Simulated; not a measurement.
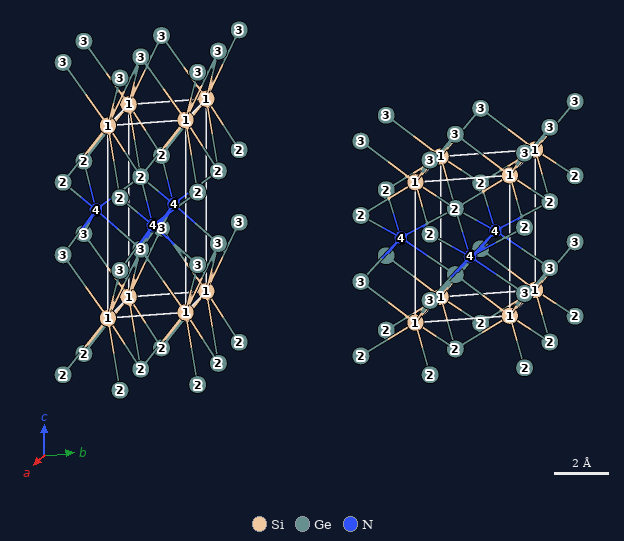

Two geometries of solid SiGe2N (a generated structure, set up in P-6m2), drawn at one scale. One is the start of a relaxation, the other its converged end. The picture is a ball-and-stick view of the cell of the calculation, seen slightly off an axis.

These are results of an electronic-structure code, DFT PBE, scalar-relativistic, plane waves, PAW, not measurements. (plane-wave cutoff 420 eV; k-point mesh 12 × 12 × 8; occupations gaussian; smearing width 0.1 eV; no spin polarisation; cell and atoms relaxed; force threshold 0.01 eV/Å; at most 80 steps)

Which geometry has the lower energy?

The left one is the relaxed one. The largest moves relative to the cell, 0.35 Å, are those of Ge2 and Ge3. Ge3 goes along +c. Si and N stay in place. The volume changes by −7.4 %, with a = b 3.655 → 3.003 Å (−17.8 %), c 5.453 → 7.474 Å (+37.1 %). Near-neighbour distances that change, for instance: Si1–Si1 3.655 → 3.003 Å, Si1–Ge2 2.557 → 2.903 Å, Ge2–N4 2.469 → 2.234 Å. The space group stays P-6m2 (No. 187). After 17 accepted moves (21 points after the start) the energy has fallen by 271 meV per atom. Largest force component: 0.33 eV/Å at the start, under 0.0001 eV/Å at the end. Pressure: −1.78 GPa at the start and 0.00 GPa at the end. The line search rejected the trial step at point 8 of the run, counted from 0. The SCF was repeated 3 times at an unchanged geometry on a basis and grid sized afresh for the cell, which shifted the energy by 39.7 meV per atom at most.

Timing: the PBE cell relaxation behind this (4 atoms in its input) needed 2.8 min (wall time) on one thread of Intel Xeon 6975P-C (Granite Rapids), with a peak memory of 0.49 GiB. Command: `dft run input.yaml --threads 1 --pin off --max-ram 2560MiB --backend cpu --events-out ev --progress --plain --runs-dir out`. The host was shared, so the time is rough. The program was a development build.
